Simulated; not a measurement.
# LiSe3: one candidate structure

Where does LiSe3 go from the start given, A15 type (Pm-3n, No. 223)?

Computed with an electronic-structure code (DFT PBE, scalar-relativistic, plane waves, PAW, unless a step's input says otherwise).

## (1) Starting point

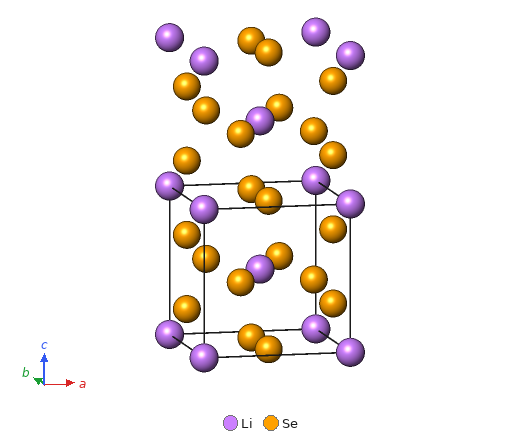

The starting structure, seen slightly off an axis (lithium purple, selenium orange). 1×1×2 cells are drawn. Atoms on the faces are drawn again on the opposite ones.

Structure file:

```cif
data_structure
_symmetry_space_group_name_H-M 'P 1'
_symmetry_Int_Tables_number 1
_cell_length_a 5.7243
_cell_length_b 5.7243
_cell_length_c 5.7243
_cell_angle_alpha 90.000
_cell_angle_beta 90.000
_cell_angle_gamma 90.000
_cell_volume 187.57
loop_
_atom_site_label
_atom_site_type_symbol
_atom_site_fract_x
_atom_site_fract_y
_atom_site_fract_z
_atom_site_occupancy
Li1 Li 0.00000 0.00000 0.00000 1
Li2 Li 0.50000 0.50000 0.50000 1
Se1 Se 0.00000 0.50000 0.25000 1
Se2 Se 0.00000 0.50000 0.75000 1
Se3 Se 0.25000 0.00000 0.50000 1
Se4 Se 0.75000 0.00000 0.50000 1
Se5 Se 0.50000 0.75000 0.00000 1
Se6 Se 0.50000 0.25000 0.00000 1
```

## (2) Probe: one point at the start

Input file input.yaml:

```yaml
crystal:
  lattice:
    - [5.7242918543, 0.0, 0.0]
    - [0.0, 5.7242918543, 0.0]
    - [0.0, 0.0, 5.7242918543]
  atoms:
    - { symbol: Li, position: [0.0, 0.0, 0.0] }
    - { symbol: Li, position: [0.5, 0.5, 0.5] }
    - { symbol: Se, position: [0.0, 0.5, 0.25] }
    - { symbol: Se, position: [0.0, 0.5, 0.75] }
    - { symbol: Se, position: [0.25, 0.0, 0.5] }
    - { symbol: Se, position: [0.75, 0.0, 0.5] }
    - { symbol: Se, position: [0.5, 0.75, 0.0] }
    - { symbol: Se, position: [0.5, 0.25, 0.0] }
basis:
  ecutwfc: 420
kpoints:
  mp_grid: { grid: [4, 4, 4] }
hamiltonian:
  xc: pbe
scf:
  occupations: { method: gaussian, width: 0.1 }
  lower_state_search: "off"
output:
  forces: true
  stress: true
  eigenvalues: true
```

Launch:

```bash
> dft run input.yaml --threads 1 --pin off --max-ram 2560MiB --backend cpu --events-out ev --progress --plain --runs-dir out
```

The log of the run (excerpt; [...] marks lines left out):

```text
[...]
SCF converged after 7 iterations
Free energy (F): -33223.312141 eV
[...]
E sigma→0 (E₀):  -33223.295210 eV
Entropy (-TS):   -0.033861 eV (-4.233 meV/atom)
Fermi energy:    6.231038 eV
[...]
--- Forces (eV/Å), atoms counted from 1 ---
  atom   1  Li     0.00000000     0.00000000     0.00000000
  atom   2  Li     0.00000000     0.00000000    -0.00000000
  atom   3  Se    -0.00000000     0.00000000     0.00000000
  atom   4  Se     0.00000000     0.00000000     0.00000000
  atom   5  Se    -0.00000000     0.00000000     0.00000000
  atom   6  Se    -0.00000000    -0.00000000     0.00000000
  atom   7  Se    -0.00000000    -0.00000000     0.00000000
  atom   8  Se     0.00000000    -0.00000000     0.00000000
[...]
--- Stress (GPa, compression-positive) ---
       -5.956792       0.000000       0.000000
        0.000000      -5.956792       0.000000
        0.000000       0.000000      -5.956792
  P = ⅓ Tr σ = -5.9568 GPa (-59.568 kbar)
--- Band table (eV; the first three rows and the last of 10) ---
[...]
```

It took 3.3 s on 1 thread of Intel Xeon 6975P-C (Granite Rapids), shared host; peak memory 0.48 GiB.

The probe gives pressure -6.0 GPa, largest force 0.00 eV/Å, gap on this mesh none (metal). With stress or forces this large, a rough relaxation on a coarse mesh goes ahead of the careful one.

## (3) A loose first relaxation

input.yaml: that of step 2 with these lines changed.

```diff
@@ -27 +27,6 @@
   eigenvalues: true
+relax:
+  adjacent_minimum: "off"
+  f_tol: 0.04
+  max_steps: 70
+  cell: { stress_tol: 0.4 }
```

Launch:

```bash
> dft run input.yaml --threads 1 --pin off --max-ram 2560MiB --backend cpu --events-out ev --progress --plain --runs-dir out
```

The log of the run:

```text
Warning: RAYON_NUM_THREADS=1 ignored (pool sized by the plan → 1); use --threads N
Engine: dft, x86_64-unknown-linux-gnu
Pseudopotentials: kind: paw
Pseudopotential: Li, paw, valence charge 3, recommended cutoff 420 eV (normal), Li.paw
Pseudopotential: Se, paw, valence charge 16, recommended cutoff 420 eV (normal), Se.paw
Functional definition: PBE
  parameter kappa = 0.804
  parameter beta = 0.06672455060314922
  exchange = pbe_x(kappa = kappa, mu = beta*pi^2/3)
  correlation = pbe_c(beta = beta)
Crystal: 8 atoms, lattice volume = 187.571 Å³
Basis set: ecut = 420 eV, 3743 PW (Γ), exchange–correlation on 80×80×80 points (8 copies of the dense FFT grid, shifted against one another)
Bands: 62, of which v1, the nominal top of the filled ones, is band 51 counted from 1 (50 counted from 0)
Symmetry: 48 space group operations
Space group: Pm-3n (ITA 223), of the structure as read, at distance tolerance 5.7e-5 Å
k-points: 10 of 64
Non-local potential: Li, projectors of the file, l = 0: 3, l = 1: 2, l = 2: 1
Non-local potential: Se, projectors of the file, l = 0: 2, l = 1: 2, l = 2: 3, l = 3: 1
PAW form: soft (Blöchl's): semilocal exchange-correlation on the pseudo side does not see the compensation charge
PAW one-centre angular grid: Li, 110 points (default); XC on 64 Gauss nodes
PAW one-centre angular grid: Se, 590 points (default); XC on 64 Gauss nodes
Initial density: superposition of atomic densities (neutral atoms: chi_scale 0, normalization atom), corrected by the library's trained network
Initial wavefunctions: pseudopotential atomic-orbital guess
Functional: x = pbe(κ = 0.804, μ = 0.2195149727645171), c = pbe(β = 0.06672455060314922)
SCF iter   1: F=—  HF=-33223.314155 eV  |F-HF|=—  |Δ(HF+E_count)|=         —  Δρ=9.18e-4  dr2=2.96e-3  ethr=1.77e-3  ⟨swp⟩=6.1  Hψ=2173  notcnv=0  defer=7
preconditioner: auto → Kerker (q_TF=auto, 2.465 Å⁻¹)  [metal: Δε(μ)=0.047 eV  Ē_g=9.048 eV  σ=0.100 eV  W_gap=0.25  n_scr=56 (ndim 8)  ℏωp=16.7 eV  f_vac=0.000  D(μ)=6.71/eV (n_scr^D=56)]
SCF iter   2: F=—  HF=-33223.312430 eV  |F-HF|=—  |Δ(HF+E_count)|=   1.73e-3  Δρ=6.53e-4  dr2=1.67e-3  ethr=2.90e-6  ⟨swp⟩=2.0  Hψ=826  notcnv=0  defer=10
SCF iter   3: F=—  HF=-33223.312308 eV  |F-HF|=—  |Δ(HF+E_count)|=   1.22e-4  Δρ=2.19e-4  dr2=2.23e-4  ethr=1.63e-6  ⟨swp⟩=2.0  Hψ=771  notcnv=0  defer=10
SCF iter   4: F=—  HF=-33223.312230 eV  |F-HF|=—  |Δ(HF+E_count)|=   7.80e-5  Δρ=1.45e-4  dr2=4.36e-5  ethr=2.19e-7  ⟨swp⟩=2.2  Hψ=1025  notcnv=0  defer=10
SCF iter   5: F=—  HF=-33223.312141 eV  |F-HF|=—  |Δ(HF+E_count)|=   8.87e-5  Δρ=5.43e-5  dr2=1.31e-5  ethr=4.28e-8  ⟨swp⟩=2.0  Hψ=797  notcnv=0  defer=10
SCF iter   6: F=—  HF=-33223.312141 eV  |F-HF|=—  |Δ(HF+E_count)|=   6.87e-7  Δρ=2.02e-5  dr2=1.24e-6  ethr=1.28e-8  ⟨swp⟩=2.0  Hψ=728  notcnv=0  defer=10
SCF iter   7: F=-33223.312141 eV  HF=-33223.312141 eV  |F-HF|=3.10e-8  |Δ(HF+E_count)|=   4.34e-8  Δρ=4.68e-6  dr2=4.77e-8  ethr=9.80e-11  ⟨swp⟩=7.2  Hψ=2638  notcnv=0
SCF 1 converged in 7 iterations: F = -33223.312141 eV  dr2 = 4.77e-8
relax step   1: F+E_penalty+E_count = -33223.31214061 eV  Δ(F+E_penalty+E_count) = +0.000e0 eV  max|allowed force component| = 1.561e-17 eV/Å  Δτ_max = 0.0000 Å  P = -5.957 GPa  Ω = 187.571 Å³  (7 SCF iters, dr2 threshold 1.00e-7 eV, accepted)
Crystal: 8 atoms, lattice volume = 161.454 Å³
Basis set: ecut = 420 eV, 3119 PW (Γ), exchange–correlation on 80×80×80 points (8 copies of the dense FFT grid, shifted against one another)
Initial density: handed on by an earlier stage of this run
Initial wavefunctions: those handed on with the density
iter 1 solved again at ethr=2.52e-5 eV; its pass at ethr=3.10e-3 eV (dr2=2.57e-2 eV) is discarded
SCF iter   1: F=—  HF=-33223.934339 eV  |F-HF|=—  |Δ(HF+E_count)|=         —  Δρ=2.88e-3  dr2=2.54e-2  ethr=2.52e-5  ⟨swp⟩=1.5  Hψ=2670  notcnv=0
preconditioner: auto → Kerker (q_TF=auto, 2.527 Å⁻¹)  [metal: Δε(μ)=0.009 eV  Ē_g=9.644 eV  σ=0.100 eV  W_gap=0.05  n_scr=32 (ndim 8)  ℏωp=18.0 eV  f_vac=0.000  D(μ)=6.09/eV (n_scr^D=56)]
SCF iter   2: F=—  HF=-33223.928621 eV  |F-HF|=—  |Δ(HF+E_count)|=   5.72e-3  Δρ=2.02e-3  dr2=1.51e-2  ethr=2.49e-5  ⟨swp⟩=1.0  Hψ=620  notcnv=0
SCF iter   3: F=—  HF=-33223.923079 eV  |F-HF|=—  |Δ(HF+E_count)|=   5.54e-3  Δρ=6.40e-4  dr2=1.83e-3  ethr=1.48e-5  ⟨swp⟩=2.0  Hψ=667  notcnv=0
SCF iter   4: F=—  HF=-33223.922368 eV  |F-HF|=—  |Δ(HF+E_count)|=   7.11e-4  Δρ=4.14e-4  dr2=2.88e-4  ethr=1.79e-6  ⟨swp⟩=2.0  Hψ=1134  notcnv=0
SCF iter   5: F=—  HF=-33223.922491 eV  |F-HF|=—  |Δ(HF+E_count)|=   1.23e-4  Δρ=8.20e-5  dr2=1.46e-5  ethr=2.82e-7  ⟨swp⟩=2.0  Hψ=838  notcnv=0
SCF iter   6: F=—  HF=-33223.922496 eV  |F-HF|=—  |Δ(HF+E_count)|=   4.82e-6  Δρ=2.56e-5  dr2=1.30e-6  ethr=1.43e-8  ⟨swp⟩=2.1  Hψ=796  notcnv=0
SCF iter   7: F=-33223.922496 eV  HF=-33223.922496 eV  |F-HF|=9.74e-9  |Δ(HF+E_count)|=   2.67e-7  Δρ=6.00e-6  dr2=5.57e-8  ethr=7.84e-10  ⟨swp⟩=6.1  Hψ=2503  notcnv=0
SCF 2 converged in 7 iterations: F = -33223.922496 eV  dr2 = 5.57e-8
relax step   2: F+E_penalty+E_count = -33223.92249642 eV  Δ(F+E_penalty+E_count) = -6.104e-1 eV  max|allowed force component| = 2.049e-17 eV/Å  Δτ_max = 0.0000 Å  P = -0.710 GPa  Ω = 161.454 Å³  energy of the carried Pulay correction = +1.171e-3 eV  (7 SCF iters, dr2 threshold 8.00e-7 eV, accepted)
Crystal: 8 atoms, lattice volume = 158.474 Å³
Basis set: ecut = 420 eV, 3071 PW (Γ), exchange–correlation on 80×80×80 points (8 copies of the dense FFT grid, shifted against one another)
iter 1 solved again at ethr=5.13e-7 eV; its pass at ethr=3.10e-3 eV (dr2=5.23e-4 eV) is discarded
SCF iter   1: F=—  HF=-33223.927061 eV  |F-HF|=—  |Δ(HF+E_count)|=         —  Δρ=3.70e-4  dr2=3.94e-4  ethr=5.13e-7  ⟨swp⟩=1.9  Hψ=2501  notcnv=0
preconditioner: auto → Kerker (q_TF=auto, 2.535 Å⁻¹)  [metal: Δε(μ)=0.005 eV  Ē_g=9.753 eV  σ=0.100 eV  W_gap=0.03  n_scr=32 (ndim 8)  ℏωp=18.2 eV  f_vac=0.000  D(μ)=6.04/eV (n_scr^D=56)]
SCF iter   2: F=—  HF=-33223.927096 eV  |F-HF|=—  |Δ(HF+E_count)|=   3.50e-5  Δρ=2.60e-4  dr2=2.34e-4  ethr=3.86e-7  ⟨swp⟩=1.0  Hψ=620  notcnv=0
SCF iter   3: F=—  HF=-33223.927013 eV  |F-HF|=—  |Δ(HF+E_count)|=   8.32e-5  Δρ=8.09e-5  dr2=2.78e-5  ethr=2.29e-7  ⟨swp⟩=2.0  Hψ=687  notcnv=0
SCF iter   4: F=—  HF=-33223.927002 eV  |F-HF|=—  |Δ(HF+E_count)|=   1.06e-5  Δρ=4.75e-5  dr2=4.29e-6  ethr=2.73e-8  ⟨swp⟩=2.2  Hψ=1081  notcnv=0
iter 5 did not close the SCF: its close was put off for the readings that it lacked (scf_convergence_deferred on its scf_iter line)
SCF iter   5: F=-33223.927002 eV  HF=-33223.927002 eV  |F-HF|=1.36e-8  |Δ(HF+E_count)|=   2.27e-7  Δρ=9.91e-6  dr2=2.71e-7  ethr=4.21e-9  ⟨swp⟩=2.0  Hψ=838  notcnv=0
SCF iter   6: F=-33223.927002 eV  HF=-33223.927002 eV  |F-HF|=6.40e-10  |Δ(HF+E_count)|=   2.43e-8  Δρ=2.90e-6  dr2=1.58e-8  ethr=2.65e-10  ⟨swp⟩=2.4  Hψ=1905  notcnv=0
SCF 3 converged in 6 iterations: F = -33223.927002 eV  dr2 = 1.58e-8
relax step   3: F+E_penalty+E_count = -33223.92700189 eV  Δ(F+E_penalty+E_count) = -4.505e-3 eV  max|allowed force component| = 3.443e-17 eV/Å  Δτ_max = 0.0000 Å  P = +0.257 GPa  Ω = 158.474 Å³  energy of the carried Pulay correction = +1.316e-3 eV  (6 SCF iters, dr2 threshold 8.00e-7 eV, accepted)
Initial wavefunctions: pseudopotential atomic-orbital guess (no wavefunctions were taken with the density)
iter 1 solved again at ethr=7.02e-8 eV; its pass at ethr=3.10e-3 eV (dr2=7.16e-5 eV) is discarded
SCF iter   1: F=—  HF=-33223.925266 eV  |F-HF|=—  |Δ(HF+E_count)|=         —  Δρ=6.47e-5  dr2=7.95e-7  ethr=7.02e-8  ⟨swp⟩=3.0  Hψ=3773  notcnv=0
preconditioner: auto → Kerker (q_TF=auto, 2.535 Å⁻¹)  [metal: Δε(μ)=0.007 eV  Ē_g=9.765 eV  σ=0.100 eV  W_gap=0.04  n_scr=32 (ndim 8)  ℏωp=18.2 eV  f_vac=0.000  D(μ)=6.04/eV (n_scr^D=56)]
SCF iter   2: F=—  HF=-33223.925395 eV  |F-HF|=—  |Δ(HF+E_count)|=   1.30e-4  Δρ=3.84e-5  dr2=5.96e-7  ethr=7.80e-10  ⟨swp⟩=2.5  Hψ=1187  notcnv=0
SCF iter   3: F=—  HF=-33223.925397 eV  |F-HF|=—  |Δ(HF+E_count)|=   1.42e-6  Δρ=1.53e-5  dr2=1.37e-7  ethr=5.85e-10  ⟨swp⟩=2.0  Hψ=721  notcnv=0
iter 4 did not close the SCF: its close was put off for the readings that it lacked (scf_convergence_deferred on its scf_iter line)
SCF iter   4: F=-33223.925397 eV  HF=-33223.925397 eV  |F-HF|=6.84e-10  |Δ(HF+E_count)|=   1.42e-7  Δρ=1.77e-6  dr2=2.85e-9  ethr=1.34e-10  ⟨swp⟩=2.0  Hψ=818  notcnv=0
iter 5 did not close the SCF: its close was put off for the readings that it lacked (scf_convergence_deferred on its scf_iter line)
SCF iter   5: F=-33223.925397 eV  HF=-33223.925397 eV  |F-HF|=6.55e-11  |Δ(HF+E_count)|=  3.49e-10  Δρ=1.94e-7  dr2=8.15e-11  ethr=2.79e-12  ⟨swp⟩=2.0  Hψ=1138  notcnv=0
SCF iter   6: F=-33223.925397 eV  HF=-33223.925397 eV  |F-HF|=1.46e-11  |Δ(HF+E_count)|=  3.64e-11  Δρ=6.89e-8  dr2=8.75e-12  ethr=1.00e-12  ⟨swp⟩=3.0  Hψ=1973  notcnv=0
SCF 4 converged in 6 iterations: F = -33223.925397 eV  dr2 = 8.75e-12
relax step   4: F+E_penalty+E_count = -33223.92539694 eV  Δ(F+E_penalty+E_count) = +1.605e-3 eV  max|allowed force component| = 4.079e-17 eV/Å  Δτ_max = 0.0000 Å  P = +0.259 GPa  Ω = 158.474 Å³  stress off target by 2.59e-1 GPa  SCF on the basis re-selected at this cell (its energy is not comparable with the rows above)  (6 SCF iters)
basis re-selected at this cell: Δ(F+E_penalty+E_count) = +1.605e-3 eV, ΔP = +0.002 GPa vs the last step (what re-selecting the basis moved, of the pressure what is left beyond the Pulay correction that the steps carried, after the strain that the cell walked since its last selection, with what the two solves' SCF thresholds leave and, on support functions, any second-order correction that the steps lacked; it is no measure of the basis error at this ecutwfc). This SCF's stress stands 2.59e-1 GPa from its target on what of the cell is left free (relax.cell.stress_tol is 4.00e-1 GPa) and its largest allowed force component is 4.08e-17 eV/Å (relax.f_tol is 4.00e-2 eV/Å): within both
SCF converged after 6 iterations
Free energy (F): -33223.925397 eV
Harris-Foulkes:  -33223.925397 eV  (|F-HF|=1.46e-11)
Internal energy: -33223.895177 eV  (E = F + TS)
E sigma→0 (E₀):  -33223.910287 eV
Entropy (-TS):   -0.030219 eV (-3.777 meV/atom)
Fermi energy:    8.506360 eV
--- Per-component energies (eV) ---
  E_band       = -2415.169141
  E_kinetic    = 745.428962
  E_local      = -14239.712456  (includes V_loc(G=0)·N_el)
  E_nonlocal   = -3633.327401
  E_hartree    = 7023.026265
  E_xc         = -643.312807
  E_vxc        = -612.324759  (∫ρ·V_xc dr)
  E_paw        = -11514.180301  (= ΣΔE_a)
  E_vpaw       = 1278.717314  (= ΣTr[D̂ρ^β])
  E_aug_tail   = -0.003344  (compensation charges beyond the density's cutoff)
  E_ewald      = -10961.814096
  E_smearing   = -0.030219  (= −TS)
  E_closure    = -0.000000  (closes the sum)
  Σ components = -33223.925397   (vs F -33223.925397, Δ=0.00e0)
--- Forces (eV/Å), atoms counted from 1 ---
  atom   1  Li    -0.00000000    -0.00000000    -0.00000000
  atom   2  Li     0.00000000     0.00000000     0.00000000
  atom   3  Se    -0.00000000    -0.00000000     0.00000000
  atom   4  Se     0.00000000     0.00000000     0.00000000
  atom   5  Se    -0.00000000    -0.00000000     0.00000000
  atom   6  Se     0.00000000     0.00000000    -0.00000000
  atom   7  Se     0.00000000     0.00000000     0.00000000
  atom   8  Se    -0.00000000    -0.00000000    -0.00000000
  max |Σ_I F_I| component: 2.31e-17 eV/Å
--- Stress (GPa, compression-positive) ---
        0.259357      -0.000000      -0.000000
       -0.000000       0.259357      -0.000000
       -0.000000      -0.000000       0.259357
  P = ⅓ Tr σ = 0.2594 GPa (2.594 kbar)
--- Band table (eV; the first three rows and the last of 10) ---
  k-point 0: bands = ["-39.4872", "-39.4865", "-39.4865", "-39.4469", "-39.4469", "-39.4469", "-39.4457", "-39.4457", "-39.4457", "-39.4434", "-39.4434", "-39.4434", "-39.4340", "-39.4340", "-39.4340", "-39.4336", "-39.4336", "-39.4336", "-39.3603", "-39.3603", "-39.3602", "-39.3595", "-39.3590", "-39.3590", "-39.3590", "-39.3583", "-39.3583", "-39.3583", "-39.3560", "-39.3560", "-37.8381", "-37.8379", "-6.5890", "-4.7116", "-4.7116", "-2.7036", "-2.7036", "-2.7036", "2.9726", "2.9726", "3.6695", "3.8195", "3.8195", "3.8195", "6.6838", "6.6838", "6.6838", "7.4050", "7.4050", "7.4050", "8.7623", "8.7623", "8.7623", "12.6175", "12.6175", "12.6175", "12.7197", "13.0613", "13.9374", "13.9374", "13.9374", "15.5372"]
  k-point 1: bands = ["-39.4869", "-39.4865", "-39.4808", "-39.4523", "-39.4465", "-39.4465", "-39.4458", "-39.4454", "-39.4454", "-39.4438", "-39.4425", "-39.4425", "-39.4354", "-39.4354", "-39.4339", "-39.4338", "-39.4338", "-39.4337", "-39.3603", "-39.3602", "-39.3598", "-39.3595", "-39.3594", "-39.3594", "-39.3592", "-39.3585", "-39.3580", "-39.3580", "-39.3561", "-39.3561", "-37.8381", "-37.8379", "-6.3738", "-5.0684", "-4.5018", "-3.1394", "-2.6811", "-2.6811", "2.8480", "2.9120", "3.7091", "3.7091", "4.4110", "4.9151", "6.2076", "6.2076", "6.9107", "7.0575", "8.2085", "8.2085", "8.3396", "8.5138", "8.5138", "10.4743", "12.4080", "12.6371", "12.6371", "13.4897", "14.1216", "14.8605", "14.8605", "15.3199"]
  k-point 2: bands = ["-39.4867", "-39.4867", "-39.4665", "-39.4665", "-39.4463", "-39.4463", "-39.4452", "-39.4452", "-39.4448", "-39.4448", "-39.4393", "-39.4393", "-39.4389", "-39.4389", "-39.4338", "-39.4338", "-39.4337", "-39.4337", "-39.3602", "-39.3602", "-39.3596", "-39.3596", "-39.3594", "-39.3594", "-39.3590", "-39.3590", "-39.3577", "-39.3577", "-39.3562", "-39.3562", "-37.8380", "-37.8380", "-5.7880", "-5.7880", "-3.9161", "-3.9161", "-2.6582", "-2.6582", "2.8091", "2.8091", "3.5836", "3.5836", "6.0357", "6.0357", "6.1224", "6.1224", "7.2652", "7.2652", "7.5374", "7.5374", "7.7846", "7.7846", "9.2410", "9.2410", "12.5856", "12.5856", "12.6371", "12.6371", "15.3507", "15.3507", "15.8567", "15.8567"]
  k-point 9: bands = ["-39.4665", "-39.4665", "-39.4665", "-39.4665", "-39.4665", "-39.4665", "-39.4398", "-39.4398", "-39.4398", "-39.4398", "-39.4393", "-39.4393", "-39.4393", "-39.4393", "-39.4393", "-39.4393", "-39.4384", "-39.4384", "-39.3599", "-39.3599", "-39.3599", "-39.3599", "-39.3599", "-39.3599", "-39.3575", "-39.3575", "-39.3575", "-39.3575", "-39.3575", "-39.3575", "-37.8380", "-37.8380", "-4.4183", "-4.4183", "-4.4183", "-4.4183", "-4.4183", "-4.4183", "3.4728", "3.4728", "6.1736", "6.1736", "6.1736", "6.1736", "6.1736", "6.1736", "7.8901", "7.8901", "7.8901", "7.8901", "7.8901", "7.8901", "8.2161", "8.2161", "8.2161", "8.2161", "14.3941", "14.3941", "14.3941", "14.3941", "14.3941", "14.3941"]
--- Relaxed structure (3 steps of the walk, 3 accepted, 1 SCFs on fresh bases) ---
  F+E_penalty+E_count = -33223.92539694 eV   max|allowed force component| = 4.079e-17 eV/Å   (the final SCF, on the basis selected at the relaxed cell)
  cell:  # Å, volume = 158.4736 Å³
    - [5.411516087802556, -6.4197664812907865e-34, -5.135813185032629e-34]
    - [-1.2839532962581572e-34, 5.411516087802556, 5.135813185032629e-34]
    - [-5.135813185032629e-34, 5.7777898331617076e-34, 5.411516087802556]
  atoms:
    - { symbol: Li, position: [1.3990934669567498e-34, -4.626168163566289e-35, -2.3130840817831447e-35] }
    - { symbol: Li, position: [0.5, 0.5, 0.5] }
    - { symbol: Se, position: [-9.604275301046166e-35, 0.5, 0.25] }
    - { symbol: Se, position: [-8.903340730808854e-35, 0.5, 0.7500000000000002] }
    - { symbol: Se, position: [0.25, -4.6261681635662893e-35, 0.5] }
    - { symbol: Se, position: [0.7500000000000002, -5.186915819756141e-35, 0.5] }
    - { symbol: Se, position: [0.5, 0.7500000000000002, 2.1028037107119463e-36] }
    - { symbol: Se, position: [0.5, 0.25, 2.102803710711949e-36] }
```

Run time: 16 s. Hardware: 1 thread of Intel Xeon 6975P-C (Granite Rapids), shared host; peak memory 0.51 GiB.

Step by step:

| step | energy from step 1 (eV/cell) | largest force component (eV/Å) | pressure (GPa) | volume (Å³) |
| --- | --- | --- | --- | --- |
| 1 | 0.0000 | 0.0000 | -5.96 | 187.57 |
| 2 | -0.6104 | 0.0000 | -0.71 | 161.45 |
| 3 | -0.6149 | 0.0000 | 0.26 | 158.47 |
| 4 | -0.6133 | 0.0000 | 0.26 | 158.47 |

Step 1 is the start. Step 4 repeats the geometry before it on a plane-wave basis chosen anew for that cell, so its energy need not be comparable with the rows above.

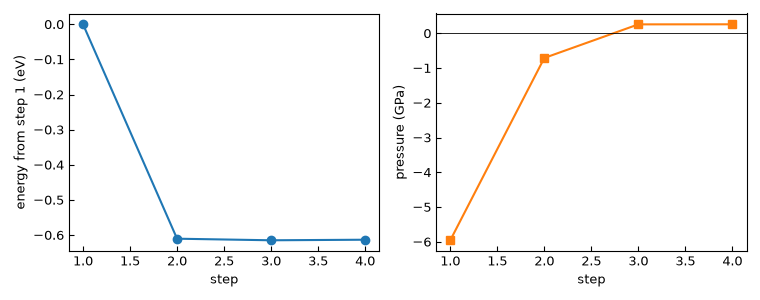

Energy and pressure along the relaxation.

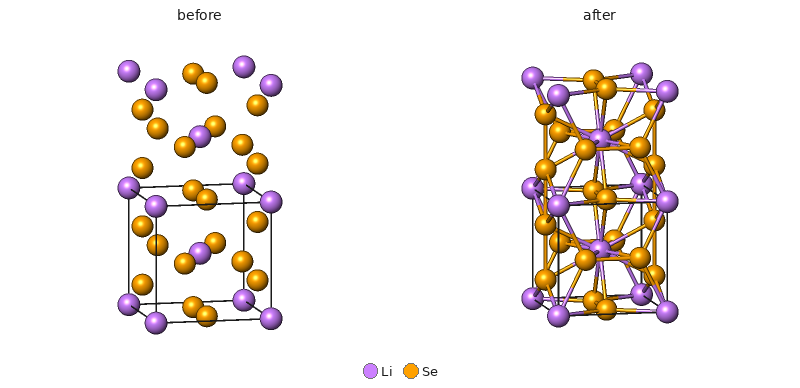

The structure before (left) and after (right) the relaxation, drawn at the same scale.

|  | before | after | change |
| --- | --- | --- | --- |
| a (Å) | 5.724 | 5.412 | -5.5 % |
| b (Å) | 5.724 | 5.412 | -5.5 % |
| c (Å) | 5.724 | 5.412 | -5.5 % |
| volume (Å³/atom) | 23.45 | 19.81 | -15.5 % |
| shortest distance (Å) | 2.862 | 2.706 | -5.5 % |
| space group (0.01 Å) | Pm-3n | Pm-3n | same |

The run keeps the 48 symmetry operations of the start, so it could not have lowered the symmetry.

(Continued in part 2 of 4.)
